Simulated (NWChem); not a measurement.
## Run report: C2H9GaS, energy and gradient calculation (part 1 of 3)

- system: C2H9GaS, SMILES [CH3][GaH-]([CH3])[SH2+]
- method: MP2/STO-3G, RHF (NWChem 7.3.0)

The geometry comes from this level: PBE0-D4/def2-TZVP.

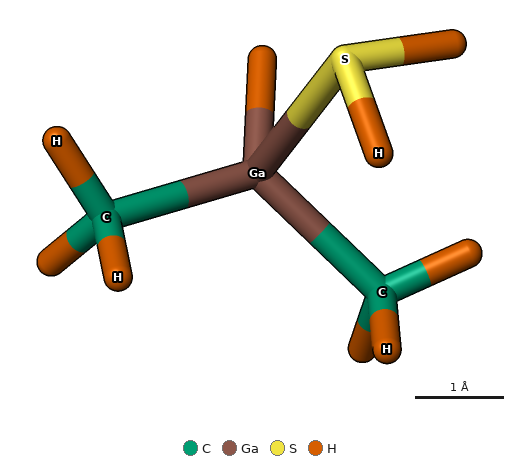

Figure 1. The structure (stick view, seen at a tilt). Sticks mark near contacts. Bond lengths as drawn: C–Ga 1.98 to 1.99 Å, C–H 1.09 Å, Ga–H 1.58 Å, Ga–S 2.66 Å and H–S 1.34 Å.

Input file
```
start input
title "C2H9GaS gradient"
memory total 2200 mb
charge 0

geometry units angstroms noautosym nocenter noautoz
 C    -0.504600    1.600500   -0.566300
 Ga   -0.160200   -0.353200   -0.669600
 C     1.673200   -1.033300   -0.336100
 S    -1.188500   -1.039900    1.686600
 H    -1.566700    1.829700   -0.451900
 H     0.043600    2.067800    0.256100
 H    -0.169400    2.080000   -1.491300
 H    -1.187000   -1.260900   -1.465200
 H     2.278600   -0.903200   -1.238300
 H     2.172000   -0.488300    0.469300
 H     1.678400   -2.097800   -0.092300
 H    -0.685200   -0.021600    2.404300
 H    -2.363600   -0.414400    1.509400
end

basis spherical bse
 * library STO-3G
end

scf
 singlet
 rhf
 thresh 1e-08
 maxiter 80
end

mp2
 freeze core 16
 tight
end

task mp2 gradient
```

Run on 1 thread of AMD EPYC (Zen 3), 16 GiB of memory available, shared host.

Launched with:
```bash
nwchem input.nw > input.out
```

What the program printed
```
Northwest Computational Chemistry Package (NWChem) 7.3.0
             --------------------------------------------------------

           Job information
           ---------------

    nwchem branch   = 7.3.0
    use scalapack   = T
    input           = input.nw
    prefix          = input.
    data base       = ./input.db
    status          = startup
    nproc           =        1

           Memory information
           ------------------

    heap     =     72089596 doubles =      550.0 Mbytes
    stack    =     72089601 doubles =      550.0 Mbytes
    global   =    144179200 doubles =     1100.0 Mbytes (distinct from heap & stack)
    total    =    288358397 doubles =     2200.0 Mbytes
    verify   = yes
    hardfail = no

           Directory information
           ---------------------

  0 permanent = .
  0 scratch   = .

                                NWChem Input Module
                                -------------------

                                 C2H9GaS gradient
                                 ----------------

 Scaling coordinates for geometry "geometry" by  1.889725989
 (inverse scale =  0.529177249)

                             Geometry "geometry" -> ""
                             -------------------------

 Output coordinates in angstroms (scale by  1.889725989 to convert to a.u.)

  No.       Tag          Charge          X              Y              Z
 ---- ---------------- ---------- -------------- -------------- --------------
    1 C                    6.0000    -0.50460000     1.60050000    -0.56630000
    2 Ga                  31.0000    -0.16020000    -0.35320000    -0.66960000
    3 C                    6.0000     1.67320000    -1.03330000    -0.33610000
    4 S                   16.0000    -1.18850000    -1.03990000     1.68660000
    5 H                    1.0000    -1.56670000     1.82970000    -0.45190000
    6 H                    1.0000     0.04360000     2.06780000     0.25610000
    7 H                    1.0000    -0.16940000     2.08000000    -1.49130000
    8 H                    1.0000    -1.18700000    -1.26090000    -1.46520000
    9 H                    1.0000     2.27860000    -0.90320000    -1.23830000
   10 H                    1.0000     2.17200000    -0.48830000     0.46930000
   11 H                    1.0000     1.67840000    -2.09780000    -0.09230000
   12 H                    1.0000    -0.68520000    -0.02160000     2.40430000
   13 H                    1.0000    -2.36360000    -0.41440000     1.50940000

      Atomic Mass
      -----------

      C                 12.000000
      Ga                68.925700
      S                 31.972070
      H                  1.007825

 Effective nuclear repulsion energy (a.u.)     353.3308625652

            Nuclear Dipole moment (a.u.)
            ----------------------------
        X                 Y               Z
 ---------------- ---------------- ----------------
   -31.6905158559   -44.2065490235     1.3486974380

            XYZ format geometry
            -------------------
    13
 geometry
 C                    -0.50460000     1.60050000    -0.56630000
 Ga                   -0.16020000    -0.35320000    -0.66960000
 C                     1.67320000    -1.03330000    -0.33610000
 S                    -1.18850000    -1.03990000     1.68660000
 H                    -1.56670000     1.82970000    -0.45190000
 H                     0.04360000     2.06780000     0.25610000
 H                    -0.16940000     2.08000000    -1.49130000
 H                    -1.18700000    -1.26090000    -1.46520000
 H                     2.27860000    -0.90320000    -1.23830000
 H                     2.17200000    -0.48830000     0.46930000
 H                     1.67840000    -2.09780000    -0.09230000
 H                    -0.68520000    -0.02160000     2.40430000
 H                    -2.36360000    -0.41440000     1.50940000

 ==============================================================================
                                internuclear distances
 ------------------------------------------------------------------------------
       center one      |      center two      | atomic units |  angstroms
 ------------------------------------------------------------------------------
    2 Ga               |   1 C                |     3.75396  |     1.98651
    3 C                |   2 Ga               |     3.74867  |     1.98371
    5 H                |   1 C                |     2.06463  |     1.09255
    6 H                |   1 C                |     2.06598  |     1.09327
    7 H                |   1 C                |     2.06828  |     1.09449
    8 H                |   2 Ga               |     2.99461  |     1.58468
    9 H                |   3 C                |     2.06785  |     1.09426
   10 H                |   3 C                |     2.06534  |     1.09293
   11 H                |   3 C                |     2.06372  |     1.09207
   12 H                |   4 S                |     2.53909  |     1.34363
   13 H                |   4 S                |     2.53780  |     1.34295
 ------------------------------------------------------------------------------
                         number of included internuclear distances:         11
 ==============================================================================

 ==============================================================================
                                 internuclear angles
 ------------------------------------------------------------------------------
        center 1       |       center 2       |       center 3       |  degrees
 ------------------------------------------------------------------------------
    2 Ga               |   1 C                |   5 H                |   112.35
    2 Ga               |   1 C                |   6 H                |   111.87
    2 Ga               |   1 C                |   7 H                |   109.50
    5 H                |   1 C                |   6 H                |   108.60
    5 H                |   1 C                |   7 H                |   107.12
    6 H                |   1 C                |   7 H                |   107.15
    1 C                |   2 Ga               |   3 C                |   119.25
    1 C                |   2 Ga               |   8 H                |   118.50
    3 C                |   2 Ga               |   8 H                |   119.14
    2 Ga               |   3 C                |   9 H                |   109.39
    2 Ga               |   3 C                |  10 H                |   112.01
    2 Ga               |   3 C                |  11 H                |   112.09
    9 H                |   3 C                |  10 H                |   107.21
    9 H                |   3 C                |  11 H                |   107.30
   10 H                |   3 C                |  11 H                |   108.63
   12 H                |   4 S                |  13 H                |    92.59
 ------------------------------------------------------------------------------
                            number of included internuclear angles:         16
 ==============================================================================

 Summary of "ao basis" -> "" (spherical)
 ------------------------------------------------------------------------------
       Tag                 Description            Shells   Functions and Types
 ---------------- ------------------------------  ------  ---------------------
 *                           STO-3G                   on all atoms

                      Basis "ao basis" -> "ao basis" (spherical)
                      -----
  [basis functions not shown]

 Summary of "ao basis" -> "ao basis" (spherical)
 ------------------------------------------------------------------------------
       Tag                 Description            Shells   Functions and Types
 ---------------- ------------------------------  ------  ---------------------
 C                           STO-3G                  3        5   2s1p
 Ga                          STO-3G                  8       18   4s3p1d
 S                           STO-3G                  5        9   3s2p
 H                           STO-3G                  1        1   1s

                                 NWChem SCF Module
                                 -----------------

                                 C2H9GaS gradient

  ao basis        = "ao basis"
  functions       =    46
  atoms           =    13
  closed shells   =    34
  open shells     =     0
  charge          =   0.00
  wavefunction    = RHF
  input vectors   = atomic
  output vectors  = ./input.movecs
  use symmetry    = F
  symmetry adapt  = F

 Summary of "ao basis" -> "ao basis" (spherical)
 ------------------------------------------------------------------------------
       Tag                 Description            Shells   Functions and Types
 ---------------- ------------------------------  ------  ---------------------
 C                           STO-3G                  3        5   2s1p
 Ga                          STO-3G                  8       18   4s3p1d
 S                           STO-3G                  5        9   3s2p
 H                           STO-3G                  1        1   1s

 Forming initial guess at       0.0s

      Superposition of Atomic Density Guess
      -------------------------------------

 Sum of atomic energies:       -2372.40302786

      Non-variational initial energy
      ------------------------------

 Total energy =   -2372.675458
 1-e energy   =   -4037.026358
 2-e energy   =    1311.020037
 HOMO         =      -0.024550
 LUMO         =       0.285074

 Starting SCF solution at       0.2s

 ----------------------------------------------
         Quadratically convergent ROHF

 Convergence threshold     :          1.000E-08
 Maximum no. of iterations :           80
 Final Fock-matrix accuracy:          1.000E-10
 ----------------------------------------------

              iter       energy          gnorm     gmax       time
             ----- ------------------- --------- --------- --------
                 1    -2374.0612454284  5.27D-01  1.91D-01      0.6
                 2    -2374.1046222501  1.09D-01  3.17D-02      1.3
                 3    -2374.1060009781  1.07D-02  9.17D-03      2.2
                 4    -2374.1061151155  1.16D-03  4.78D-04      4.0
                 5    -2374.1061152965  1.22D-06  6.15D-07      6.6
                 6    -2374.1061152965  2.51D-09  1.49D-09      9.2

       Final RHF  results
       ------------------

         Total SCF energy =  -2374.106115296459
      One-electron energy =  -4029.347898146442
      Two-electron energy =   1301.910920284813
 Nuclear repulsion energy =    353.330862565170

        Time for solution =      9.0s

             Final eigenvalues
             -----------------

              1
    1 -374.5147
    2  -90.8850
    3  -46.5854
    4  -41.8060
    5  -41.8021
    6  -41.8019
    7  -10.9509
    8  -10.9455
    9   -8.7751
   10   -6.4073
   11   -6.4055
   12   -6.4029
   13   -5.6895
   14   -3.8391
   15   -3.8324
   16   -3.8323
   17   -0.9834
   18   -0.8540
   19   -0.8410
   20   -0.5796
   21   -0.5139
   22   -0.4870
   23   -0.4815
   24   -0.4746
   25   -0.4727
   26   -0.4585
   27   -0.3598
   28   -0.3379
   29   -0.3227
   30   -0.2451
   31   -0.2444
   32   -0.2136
   33   -0.2089
   34   -0.2087
   35    0.2988
   36    0.3845
   37    0.4512
   38    0.4687
   39    0.5763
   40    0.5939
   41    0.7454
   42    0.7597
   43    0.7678
   44    0.7849

                       ROHF Final Molecular Orbital Analysis
                       -------------------------------------

 Vector   17  Occ=2.000000D+00  E=-9.833893D-01
              MO Center= -1.3D+00, -7.2D-01,  1.7D+00, r^2= 1.2D+00
   Bfn.  Coefficient  Atom+Function         Bfn.  Coefficient  Atom+Function
  ----- ------------  ---------------      ----- ------------  ---------------
    34      0.811284   4 S  s                30     -0.284486   4 S  s
    45      0.191233  12 H  s                46      0.191220  13 H  s

 Vector   18  Occ=2.000000D+00  E=-8.539658D-01
              MO Center=  1.0D-01,  9.5D-01, -4.8D-01, r^2= 3.7D+00
   Bfn.  Coefficient  Atom+Function         Bfn.  Coefficient  Atom+Function
  ----- ------------  ---------------      ----- ------------  ---------------
     2      0.531071   1 C  s                25      0.323712   3 C  s
     1     -0.185162   1 C  s                39      0.173648   6 H  s
    38      0.172597   5 H  s                40      0.168575   7 H  s

 Vector   19  Occ=2.000000D+00  E=-8.410479D-01
              MO Center=  1.2D+00, -3.0D-01, -3.8D-01, r^2= 3.9D+00
   Bfn.  Coefficient  Atom+Function         Bfn.  Coefficient  Atom+Function
  ----- ------------  ---------------      ----- ------------  ---------------
    25      0.539932   3 C  s                 2     -0.337735   1 C  s
    24     -0.187132   3 C  s                43      0.177275  10 H  s
    44      0.177333  11 H  s                42      0.174834   9 H  s

 Vector   20  Occ=2.000000D+00  E=-5.796389D-01
              MO Center= -1.4D+00, -5.9D-01,  1.8D+00, r^2= 1.6D+00
   Bfn.  Coefficient  Atom+Function         Bfn.  Coefficient  Atom+Function
  ----- ------------  ---------------      ----- ------------  ---------------
    35      0.486154   4 S  px               45      0.462476  12 H  s
    46     -0.455086  13 H  s                37      0.268725   4 S  pz
    31     -0.171352   4 S  px

 Vector   21  Occ=2.000000D+00  E=-5.139192D-01
              MO Center= -6.0D-01, -7.2D-01,  3.1D-01, r^2= 3.8D+00
   Bfn.  Coefficient  Atom+Function         Bfn.  Coefficient  Atom+Function
  ----- ------------  ---------------      ----- ------------  ---------------
    15      0.474671   2 Ga s                37     -0.333623   4 S  pz
    35      0.260239   4 S  px               34      0.237959   4 S  s
    36     -0.231162   4 S  py               46     -0.226902  13 H  s
    41      0.218092   8 H  s                26     -0.184979   3 C  px
    45     -0.184998  12 H  s                 4     -0.156653   1 C  py

 Vector   22  Occ=2.000000D+00  E=-4.869965D-01
              MO Center=  3.6D-02,  9.5D-01, -2.4D-01, r^2= 4.0D+00
   Bfn.  Coefficient  Atom+Function         Bfn.  Coefficient  Atom+Function
  ----- ------------  ---------------      ----- ------------  ---------------
     3      0.393516   1 C  px               39      0.376030   6 H  s
    38     -0.345905   5 H  s                27      0.235094   3 C  py
     5      0.231705   1 C  pz               43      0.225305  10 H  s
    44     -0.191669  11 H  s

 Vector   23  Occ=2.000000D+00  E=-4.815441D-01
              MO Center= -1.8D-01,  1.3D+00, -7.3D-01, r^2= 3.2D+00
   Bfn.  Coefficient  Atom+Function         Bfn.  Coefficient  Atom+Function
  ----- ------------  ---------------      ----- ------------  ---------------
    40     -0.435902   7 H  s                 5      0.410553   1 C  pz
    38      0.305249   5 H  s                 3     -0.282294   1 C  px
    28      0.201909   3 C  pz               42     -0.175839   9 H  s
```

Timing: the NWChem run behind this (13 atoms in its input) took 20 s (wall time) on one thread of AMD EPYC 7R13 (Zen 3). The machine was shared, so the time is rough.
